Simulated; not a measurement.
## Stack of 1T-CaBr2 under Bi2Te2S quintuple layer, shifted by a third of the diagonal in a perpendicular field

What dipole does a perpendicular field induce in the stack of 1T-CaBr2 under Bi2Te2S quintuple layer, shifted by a third of the diagonal, and does the gap follow? A positive field points along +c.

Main program and level: unnamed code; plane-wave DFT, PBE-D3(BJ), built-in PAW, in the first sound run; inputs show where later runs differ.

### Step 1. Set-up

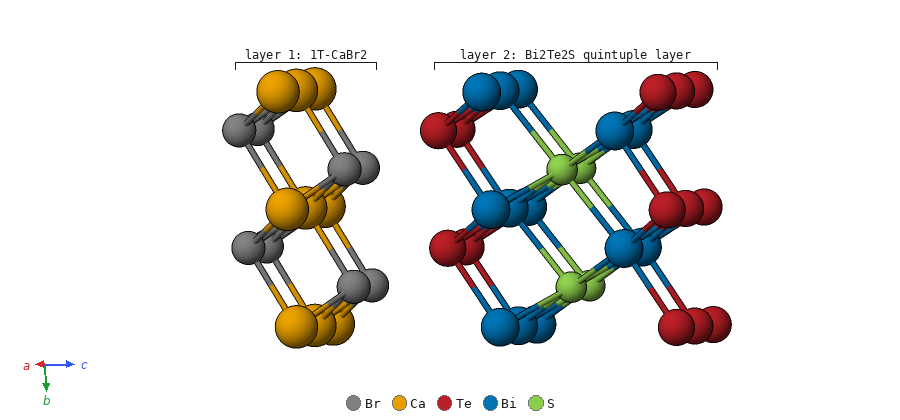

Start, viewed from the side, with the c axis across the page; bromine grey, calcium orange, tellurium red, bismuth blue, sulfur green. 2×2×1 cells are drawn. Bonds to atoms that aren't drawn are left out. Some periodic images of atoms are drawn too.

The cell holds 8 atoms: 2 Br, 1 Ca, 2 Te, 2 Bi and 1 S. Cell: a = 4.260 Å, b = 4.260 Å, c = 57.974 Å, α = 90.0°, β = 90.0°, γ = 120.0°. Regions: layer 1: 1T-CaBr2, 3 atoms (2 Br and 1 Ca); layer 2: Bi2Te2S quintuple layer, 5 atoms (2 Te, 2 Bi and 1 S). Vacuum lies along c.

### Step 2. Relaxing the slab

The starting cell is a guess, so the in-plane lattice and the atoms are relaxed first, with the slab cut off from its images along the normal.

Contents of input.yaml:

```yaml
crystal:
  lattice:
    - [4.26, 0.0, 0.0]
    - [-2.13, 3.6892682201, 0.0]
    - [0.0, 0.0, 57.973925043]
  atoms:
    - { symbol: Br, position: [0.6666666667, 0.3333333333, 0.3837932309] }
    - { symbol: Ca, position: [0.0, 0.0, 0.409873275] }
    - { symbol: Br, position: [0.3333333333, 0.6666666667, 0.4359533191] }
    - { symbol: Te, position: [0.6666666667, 0.3333333333, 0.4920130045] }
    - { symbol: Bi, position: [0.0, 0.0, 0.5204740756] }
    - { symbol: S, position: [0.3333333333, 0.6666666667, 0.5541098868] }
    - { symbol: Bi, position: [0.6666666667, 0.3333333333, 0.5877456981] }
    - { symbol: Te, position: [0.0, 0.0, 0.6162067691] }
  periodic: [true, true, false]
kpoints:
  mp_grid: { grid: [12, 12, 1] }
hamiltonian:
  xc: pbe
  dispersion: d3bj
scf:
  occupations: { method: fermi_dirac, width: 0.05 }
  convergence: { dr2_threshold: 1.0e-09 }
relax:
  f_tol: 0.004
  max_steps: 90
  cell: {}
output:
  write_potential: true
  write_density: true
  volumetric_format: npy
```

Command:

```
$ dft run input.yaml --threads 4 --pin off --max-ram 12288MiB --backend cpu --events-out ev --progress --plain --runs-dir out
```

Numbers of over 12 decimals in the logs are rounded to 6 here.

What it wrote:

```text
Warning: relax.cell: scf.convergence.dr2_threshold = 1e-9 eV is looser than the 1.45183933977e-10 eV advised for a relaxation that steers and ends on the stress (1e-10 eV for each atom of the cell: 8, times the square of relax.cell.stress_2d_tol = 0.05 N/m over 23.5 Å (the atoms' height at the walk's start and 5 Å past either face), 2.130e-2 GPa, over a crystal's default 0.05). What an SCF threshold leaves in a stress goes as its square root, and in the free energy as the threshold itself, and one threshold admits the most on a small cell: [figures from the program's tests cut] Set scf.convergence.dr2_threshold to 1.45183933977e-10 eV or tighter. [rest of the remark cut]
Engine: dft, aarch64-unknown-linux-gnu
Pseudopotentials: kind: paw
Pseudopotential: Br, paw, valence charge 7, recommended cutoff 420 eV (normal), Br.paw
Pseudopotential: Ca, paw, valence charge 10, recommended cutoff 420 eV (normal), Ca.paw
Pseudopotential: Te, paw, valence charge 16, recommended cutoff 420 eV (normal), Te.paw
Pseudopotential: Bi, paw, valence charge 15, recommended cutoff 420 eV (normal), Bi.paw
Pseudopotential: S, paw, valence charge 6, recommended cutoff 420 eV (normal), S.paw
Functional definition: PBE
  parameter kappa = 0.804
  parameter beta = 0.066725
  exchange = pbe_x(kappa = kappa, mu = beta*pi^2/3)
  correlation = pbe_c(beta = beta)
Crystal: 8 atoms, lattice volume = 911.135 Å³
Basis set: ecut = 420 eV, 17719 PW (Γ), exchange–correlation on 60×60×800 points (8 copies of the dense FFT grid, shifted against one another)
Bands: 56, of which v1, the nominal top of the filled ones, is band 46 counted from 1 (45 counted from 0)
Symmetry: 6 space group operations
Space group: P3m1 (ITA 156), of the structure as read, at distance tolerance 9.7e-5 Å
k-points: 19 of 144 (time reversal used)
Non-local potential: Br, projectors of the file, l = 0: 2, l = 1: 2, l = 2: 2
Non-local potential: Ca, projectors of the file, l = 0: 3, l = 1: 2, l = 2: 2
Non-local potential: Te, projectors of the file, l = 0: 2, l = 1: 2, l = 2: 2, l = 3: 2
Non-local potential: Bi, projectors of the file, l = 0: 2, l = 1: 2, l = 2: 2, l = 3: 2
Non-local potential: S, projectors of the file, l = 0: 2, l = 1: 2, l = 2: 2
PAW form: soft (Blöchl's): semilocal exchange-correlation on the pseudo side does not see the compensation charge
PAW one-centre angular grid: Br, 110 points (default); XC on 64 Gauss nodes
PAW one-centre angular grid: Ca, 110 points (default); XC on 64 Gauss nodes
PAW one-centre angular grid: Te, 590 points (default); XC on 64 Gauss nodes
PAW one-centre angular grid: Bi, 590 points (default); XC on 64 Gauss nodes
PAW one-centre angular grid: S, 110 points (default); XC on 64 Gauss nodes
Initial density: superposition of atomic densities (neutral atoms: chi_scale 0, normalization atom), corrected by the library's trained network
Initial wavefunctions: pseudopotential atomic-orbital guess
Functional: x = pbe(κ = 0.804, μ = 0.219515), c = pbe(β = 0.066725)
SCF iter   1: F=—  HF=-47048.040201 eV  |F-HF|=—  |Δ(HF+E_count)|=         —  Δρ=5.99e-4  dr2=3.12e-2  ethr=1.77e-3  ⟨swp⟩=22.8  Hψ=8069  notcnv=0  defer=6
preconditioner: auto → Resta (q_TF=auto, 1.862 Å⁻¹)  ε∞=1.9  [insulator: Δε(μ)=0.922 eV  Ē_g=8.756 eV  σ=0.050 eV  W_gap=1.00  n_scr=112 (ndim 8)  ℏωp=8.2 eV  f_vac=0.704  D(μ)=0.00/eV (n_scr^D=0)  ε∞_Penn≈1.9  vacuum switching on, ρ_ref=5.6e-3 e/Å³]
SCF iter   2: F=—  HF=-47048.062169 eV  |F-HF|=—  |Δ(HF+E_count)|=   2.20e-2  Δρ=9.71e-4  dr2=2.29e-1  ethr=3.39e-5  ⟨swp⟩=3.7  Hψ=2780  notcnv=0  defer=60
SCF iter   3: F=—  HF=-47048.049174 eV  |F-HF|=—  |Δ(HF+E_count)|=   1.30e-2  Δρ=3.39e-4  dr2=2.08e-2  ethr=3.39e-5  ⟨swp⟩=3.0  Hψ=1417  notcnv=0  defer=60
SCF iter   4: F=—  HF=-47048.048328 eV  |F-HF|=—  |Δ(HF+E_count)|=   8.46e-4  Δρ=2.12e-4  dr2=2.21e-3  ethr=2.26e-5  ⟨swp⟩=2.1  Hψ=1368  notcnv=0  defer=49
SCF iter   5: F=—  HF=-47048.048307 eV  |F-HF|=—  |Δ(HF+E_count)|=   2.09e-5  Δρ=1.09e-4  dr2=1.35e-4  ethr=2.40e-6  ⟨swp⟩=2.5  Hψ=1662  notcnv=0  defer=45
SCF iter   6: F=—  HF=-47048.048461 eV  |F-HF|=—  |Δ(HF+E_count)|=   1.53e-4  Δρ=4.39e-5  dr2=1.96e-5  ethr=1.47e-7  ⟨swp⟩=3.2  Hψ=2149  notcnv=0  defer=45
SCF iter   7: F=—  HF=-47048.048417 eV  |F-HF|=—  |Δ(HF+E_count)|=   4.36e-5  Δρ=1.80e-5  dr2=3.19e-6  ethr=2.13e-8  ⟨swp⟩=2.8  Hψ=1679  notcnv=0  defer=45
SCF iter   8: F=—  HF=-47048.047907 eV  |F-HF|=—  |Δ(HF+E_count)|=   5.10e-4  Δρ=4.93e-6  dr2=3.61e-7  ethr=3.47e-9  ⟨swp⟩=3.2  Hψ=2072  notcnv=0  defer=45
SCF iter   9: F=—  HF=-47048.047907 eV  |F-HF|=—  |Δ(HF+E_count)|=   2.43e-7  Δρ=1.76e-6  dr2=4.83e-8  ethr=3.92e-10  ⟨swp⟩=2.8  Hψ=1973  notcnv=0  defer=45
SCF iter  10: F=—  HF=-47048.047907 eV  |F-HF|=—  |Δ(HF+E_count)|=   7.67e-8  Δρ=6.58e-7  dr2=1.11e-8  ethr=5.25e-11  ⟨swp⟩=3.0  Hψ=1807  notcnv=0  defer=45
SCF iter  11: F=—  HF=-47048.047907 eV  |F-HF|=—  |Δ(HF+E_count)|=   5.03e-9  Δρ=2.83e-7  dr2=1.30e-9  ethr=1.21e-11  ⟨swp⟩=3.2  Hψ=1767  notcnv=0  defer=45
SCF iter  12: F=—  HF=-47048.047907 eV  |F-HF|=—  |Δ(HF+E_count)|=   2.20e-9  Δρ=1.48e-7  dr2=4.24e-9  ethr=1.09e-12  ⟨swp⟩=11.1  Hψ=7615  notcnv=0  recentre
SCF iter  13: F=—  HF=-47048.047907 eV  |F-HF|=—  |Δ(HF+E_count)|=  5.02e-10  Δρ=1.18e-7  dr2=1.84e-9  ethr=1.41e-12  ⟨swp⟩=2.0  Hψ=1196  notcnv=0  defer=51
SCF iter  14: F=-47048.047907 eV  HF=-47048.047907 eV  |F-HF|=2.91e-10  |Δ(HF+E_count)|=  3.27e-10  Δρ=4.69e-8  dr2=4.09e-11  ethr=1.09e-12  ⟨swp⟩=9.5  Hψ=5852  notcnv=0
SCF 1 converged in 14 iterations: F = -47048.047907 eV  dr2 = 4.09e-11
  greatest PAW one-centre occupation: 0.998 electrons in one spin orbital (limit 2), on the Te atom at site 3 (counted from 0), in its partial waves of l = 2
relax step   1: F+E_penalty+E_count = -47048.04790742 eV  Δ(F+E_penalty+E_count) = +0.000e0 eV  max|allowed force component| = 1.689e0 eV/Å  Δτ_max = 0.0000 Å  P = +0.175 N/m  Ω = 911.135 Å³  fix = [c, alpha, beta]  reactions: c +0.000 N/m  (14 SCF iters, accepted)
Crystal: 8 atoms, lattice volume = 906.915 Å³
Basis set: ecut = 420 eV, 17671 PW (Γ), exchange–correlation on 60×60×800 points (8 copies of the dense FFT grid, shifted against one another)
Initial density: handed on by an earlier stage of this run
Initial wavefunctions: those handed on with the density
iter 1 solved again at ethr=1.19e-3 eV; its pass at ethr=3.10e-3 eV (dr2=1.10e0 eV) is discarded
SCF iter   1: F=—  HF=-47048.405364 eV  |F-HF|=—  |Δ(HF+E_count)|=         —  Δρ=3.28e-3  dr2=1.10e0  ethr=1.19e-3  ⟨swp⟩=1.9  Hψ=6248  notcnv=0
[...]
relax step   3: F+E_penalty+E_count = -47048.36596572 eV  Δ(F+E_penalty+E_count) = -9.240e-2 eV  max|allowed force component| = 6.842e-2 eV/Å  Δτ_max = 0.1943 Å  P = -0.630 N/m  Ω = 907.157 Å³  energy of the carried Pulay correction = +1.358e-4 eV  fix = [c, alpha, beta]  reactions: c -0.000 N/m  (12 SCF iters, accepted)
[...]
relax step   4: F+E_penalty+E_count = -47048.36959725 eV  Δ(F+E_penalty+E_count) = -3.632e-3 eV  max|allowed force component| = 6.611e-2 eV/Å  Δτ_max = 0.0740 Å  P = -0.186 N/m  Ω = 899.037 Å³  energy of the carried Pulay correction = +4.148e-4 eV  fix = [c, alpha, beta]  reactions: c -0.000 N/m  (11 SCF iters, accepted)
[...]
relax step   5: F+E_penalty+E_count = -47048.37167169 eV  Δ(F+E_penalty+E_count) = -2.074e-3 eV  max|allowed force component| = 1.574e-2 eV/Å  Δτ_max = 0.0564 Å  P = -0.070 N/m  Ω = 898.371 Å³  energy of the carried Pulay correction = +4.378e-4 eV  fix = [c, alpha, beta]  reactions: c -0.000 N/m  (10 SCF iters, accepted)
[...]
relax step   6: F+E_penalty+E_count = -47048.37187181 eV  Δ(F+E_penalty+E_count) = -2.001e-4 eV  max|allowed force component| = 6.663e-3 eV/Å  Δτ_max = 0.0094 Å  P = -0.025 N/m  Ω = 897.176 Å³  energy of the carried Pulay correction = +4.791e-4 eV  fix = [c, alpha, beta]  reactions: c -0.000 N/m  (9 SCF iters, accepted)
[...]
relax step   7: F+E_penalty+E_count = -47048.37192237 eV  Δ(F+E_penalty+E_count) = -5.055e-5 eV  max|allowed force component| = 5.166e-4 eV/Å  Δτ_max = 0.0054 Å  P = -0.004 N/m  Ω = 896.581 Å³  energy of the carried Pulay correction = +4.997e-4 eV  fix = [c, alpha, beta]  reactions: c -0.000 N/m  (8 SCF iters, accepted)
Initial wavefunctions: pseudopotential atomic-orbital guess (no wavefunctions were taken with the density)
iter 1 solved again at ethr=2.43e-7 eV; its pass at ethr=3.10e-3 eV (dr2=2.23e-4 eV) is discarded
SCF iter   1: F=—  HF=-47048.371974 eV  |F-HF|=—  |Δ(HF+E_count)|=         —  Δρ=8.65e-6  dr2=1.15e-7  ethr=2.43e-7  ⟨swp⟩=5.9  Hψ=12821  notcnv=0
eigensolver tolerance schedule: the retry pair's looser diagonalisation over-reported the residual by 1949.05 of it (diagonalisation noise at 0.18 of the residual, at the tolerance the schedule requests for it); recorded, not acted on — ethr = c·dr2/N_el stays at c = 1.0e-1
preconditioner: auto → Resta (q_TF=auto, 1.867 Å⁻¹)  ε∞=1.9  [insulator: Δε(μ)=1.001 eV  Ē_g=8.808 eV  σ=0.050 eV  W_gap=1.00  n_scr=112 (ndim 8)  ℏωp=8.2 eV  f_vac=0.706  D(μ)=0.00/eV (n_scr^D=0)  ε∞_Penn≈1.9  vacuum switching on, ρ_ref=5.6e-3 e/Å³]
SCF iter   2: F=—  HF=-47048.371410 eV  |F-HF|=—  |Δ(HF+E_count)|=   5.64e-4  Δρ=4.26e-6  dr2=4.05e-8  ethr=1.24e-10  ⟨swp⟩=5.2  Hψ=3681  notcnv=0
SCF iter   3: F=—  HF=-47048.371410 eV  |F-HF|=—  |Δ(HF+E_count)|=   8.21e-8  Δρ=1.88e-6  dr2=6.72e-7  ethr=4.40e-11  ⟨swp⟩=2.5  Hψ=2005  notcnv=0  recentre
SCF iter   4: F=—  HF=-47048.371410 eV  |F-HF|=—  |Δ(HF+E_count)|=   3.77e-8  Δρ=9.54e-7  dr2=4.62e-8  ethr=4.40e-11  ⟨swp⟩=2.8  Hψ=1753  notcnv=0
SCF iter   5: F=—  HF=-47048.371410 eV  |F-HF|=—  |Δ(HF+E_count)|=  8.00e-10  Δρ=4.74e-7  dr2=1.89e-9  ethr=4.40e-11  ⟨swp⟩=1.3  Hψ=1100  notcnv=0
SCF iter   6: F=-47048.371410 eV  HF=-47048.371410 eV  |F-HF|=1.67e-9  |Δ(HF+E_count)|=  7.42e-10  Δρ=2.77e-7  dr2=9.71e-10  ethr=1.09e-12  ⟨swp⟩=17.3  Hψ=8673  notcnv=0
SCF 8 converged in 6 iterations: F = -47048.371410 eV  dr2 = 9.71e-10
relax step   8: F+E_penalty+E_count = -47048.37141028 eV  Δ(F+E_penalty+E_count) = +5.121e-4 eV  max|allowed force component| = 5.161e-4 eV/Å  Δτ_max = 0.0000 Å  P = -0.003 N/m  Ω = 896.581 Å³  fix = [c, alpha, beta]  reactions: c -0.000 N/m  stress off target by 2.85e-3 N/m on what of the cell is left free  SCF on the basis re-selected at this cell (its energy is not comparable with the rows above)  (6 SCF iters)
basis re-selected at this cell: Δ(F+E_penalty+E_count) = +5.121e-4 eV, ΔP = +0.001 N/m vs the last step (what re-selecting the basis moved, of the pressure what is left beyond the Pulay correction that the steps carried, after the strain that the cell walked since its last selection, with what the two solves' SCF thresholds leave and, on support functions, any second-order correction that the steps lacked; it is no m [...]
WARN: The output density's exchange-correlation potential varies sharply where the density is thin. Do not read a vacuum level from v_tot or v_xc, or from such a field of the output density. On a cell that repeats whose density bears no net charge and no dipole along the vacuum's axis use v_es (v_loc + v_h of the components); under efield.dipole_correction with no amplitude use v_es + v_field, which holds any externa [...]
SCF converged after 6 iterations
Free energy (F): -47048.371410 eV
Harris-Foulkes:  -47048.371410 eV  (|F-HF|=1.67e-9)
Internal energy: -47048.371408 eV  (E = F + TS)
E sigma→0 (E₀):  -47048.371409 eV
Entropy (-TS):   -0.000002 eV (-0.000 meV/atom)
Fermi energy:    -4.784033 eV
--- Per-component energies (eV) ---
  E_band       = -2114.287988
  E_kinetic    = 1615.285393
  E_local      = -477170.983813  (includes V_loc(G=0)·N_el)
  E_nonlocal   = 735.702712
  E_hartree    = 237547.289353
  E_xc         = -1316.723855
  E_vxc        = -964.829363  (∫ρ·V_xc dr)
  E_paw        = -36601.891986  (= ΣΔE_a)
  E_vpaw       = -1424.046442  (= ΣTr[D̂ρ^β])
  E_aug_tail   = -0.001260  (compensation charges beyond the density's cutoff)
  E_ewald      = 228145.452964
  E_disp       = -2.500915  (pairwise vdW)
  E_smearing   = -0.000002  (= −TS)
  E_closure    = 0.000000  (closes the sum)
  Σ components = -47048.371410   (vs F -47048.371410, Δ=0.00e0)
--- Forces (eV/Å), atoms counted from 1 ---
  atom   1  Br     0.00000000     0.00000000    -0.00051598
  atom   2  Ca    -0.00000000     0.00000000    -0.00024952
  atom   3  Br    -0.00000000    -0.00000000    -0.00027321
  atom   4  Te     0.00000000     0.00000000     0.00011989
  atom   5  Bi     0.00000000     0.00000000     0.00018967
  atom   6  S      0.00000000     0.00000000     0.00030432
  atom   7  Bi    -0.00000000    -0.00000000     0.00026977
  atom   8  Te     0.00000000    -0.00000000     0.00015644
  max |Σ_I F_I| component: 1.39e-6 eV/Å
--- 2D stress c σ (N/m, compression-positive) ---
       -0.002853      -0.000000      -0.000000
       -0.000000      -0.002853      -0.000000
       -0.000000      -0.000000      -0.000000
  P = ½ c Tr σ = -0.0029 N/m
--- Band table (eV; the first three rows and the last of 19) ---
  k-point 0: bands = [... 42 lower, -5.8887, -5.6878, -5.6121, -5.6121, -4.3436, -3.5096, -3.5096, -2.7406, ... 6 higher]
  k-point 1: bands = [... 42 lower, -5.9863, -5.9724, -5.6630, -5.3442, -3.9453, -3.4698, -3.3863, -2.6012, ... 6 higher]
  k-point 2: bands = [... 42 lower, -6.2245, -5.7907, -5.7537, -5.5825, -3.7351, -3.1097, -2.9001, -2.4459, ... 6 higher]
  k-point 18: bands = [... 42 lower, -7.4823, -6.7111, -5.8515, -5.8489, -3.3380, -2.2313, -2.2204, -1.6729, ... 6 higher]
  the weakly bound empty levels are not read free of the cell's end (no_gap_told)
--- Relaxed structure (7 steps of the walk, 7 accepted, 1 SCFs on fresh bases) ---
  F+E_penalty+E_count = -47048.37141028 eV   max|allowed force component| = 5.161e-4 eV/Å   (the final SCF, on the basis selected at the relaxed cell)
  cell:  # Å, volume = 896.5806 Å³
    - [4.225840, 0, 0]
    - [-2.112920, 3.659684, 0]
    - [0, 0, 57.973925043]
  atoms:
    - { symbol: Br, position: [0.666667, 0.333333, 0.383986] }
    - { symbol: Ca, position: [1.9202664685550087e-17, -9.25185853848912e-17, 0.411101] }
    - { symbol: Br, position: [0.333333, 0.666667, 0.438063] }
    - { symbol: Te, position: [0.666667, 0.333333, 0.492559] }
    - { symbol: Bi, position: [2.1935662440063868e-17, -9.25185853848912e-17, 0.523511] }
    - { symbol: S, position: [0.333333, 0.666667, 0.553382] }
    - { symbol: Bi, position: [0.666667, 0.333333, 0.583269] }
    - { symbol: Te, position: [1.4463610343782996e-17, -9.25185853848912e-17, 0.614298] }
```

The job ended after 4.8 min (4 threads of Arm Neoverse V1, shared host; peak memory 1.9 GiB; 19 min of CPU time).

Step by step:

```tsv
step	energy less that of the first step (eV)	largest force component (eV/Å)	volume (Å³)
1	0.0000	1.6890	911.13
2	-0.2257	0.7489	906.92
3	-0.3181	0.0684	907.16
4	-0.3217	0.0661	899.04
5	-0.3238	0.0157	898.37
6	-0.3240	0.0067	897.18
7	-0.3240	0.0005	896.58
8*	-0.3235	0.0005	896.58
```

Relaxation steps marked * repeat the geometry before them on a plane-wave basis chosen anew for their cell, so energy and pressure can jump there.

The run keeps the 6 symmetry operations that it works with, so distortions that break them were not tested.

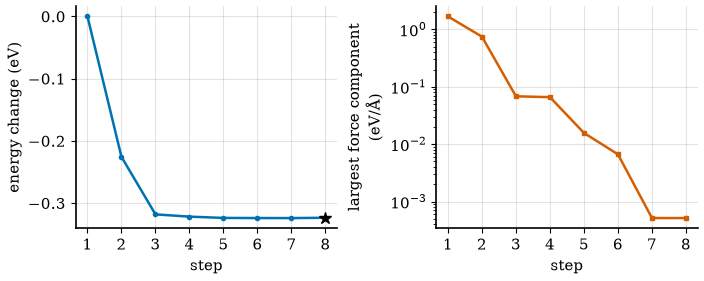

Energy and largest force along the relaxation. Stars mark steps on a basis chosen anew.

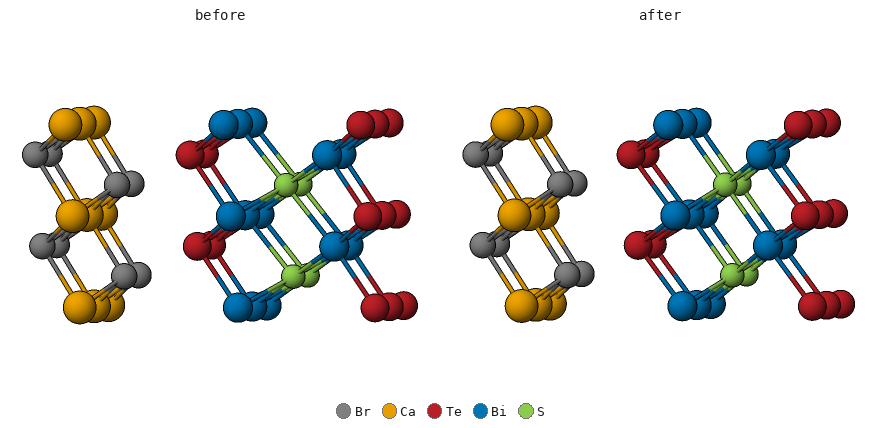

The structure before and after the relaxation, drawn at the same scale. Bonds to atoms that aren't drawn are left out.

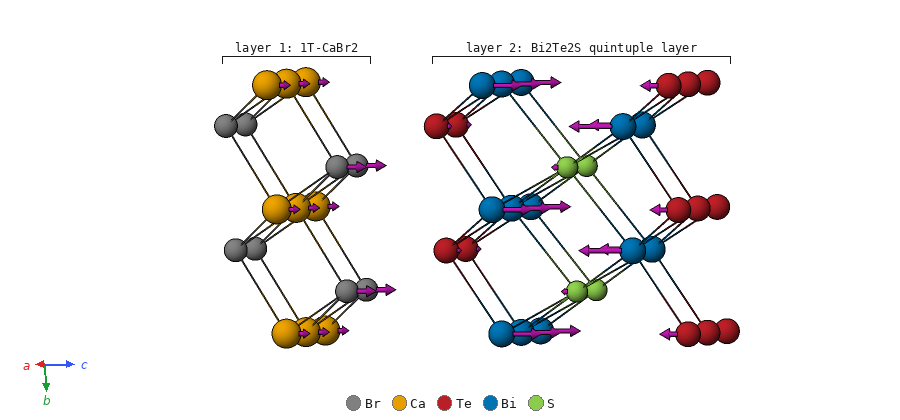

Displacements in the relaxation, exaggerated, measured against the changing cell; the longest in the cell stands for 0.26 Å. Bonds to atoms that aren't drawn are left out. 2×2×1 cells are drawn. Some periodic images of atoms are drawn too.

```tsv
cell as run	before	after	change
a (Å)	4.260	4.226	-0.8 %
b (Å)	4.260	4.226	-0.8 %
```

The atoms that moved most (Å, along periodic axes as changes of fractional coordinates times the final cell, across vacuum about the mean position):

```tsv
atom	dx	dy	dz	length
Bi7	0.000	0.000	-0.260	0.260
Bi5	0.000	0.000	0.176	0.176
Br3	0.000	0.000	0.122	0.122
Te8	0.000	0.000	-0.111	0.111
Ca2	0.000	0.000	0.071	0.071
S6	0.000	0.000	-0.042	0.042
Te4	0.000	0.000	0.032	0.032
Br1	0.000	0.000	0.011	0.011
```

The lattice constant a goes from 4.260 to 4.226 Å.

[end of part 1 of 4]

[Logs are printed without paths, hosts, clocks, repeated set-up lines and the standing remarks that a program may print on its own settings, such as how far it seeks lower states.]

[Hosts, paths, dates, database ids (printed as entryN), source tags and the programs' standing remarks are cut or masked in the printed files.]

[Maps of the electrostatic potential energy from the program leave out the sawtooth potential of an applied field or a dipole correction, so their vacuum need not be flat; planar profiles and work functions include it.]
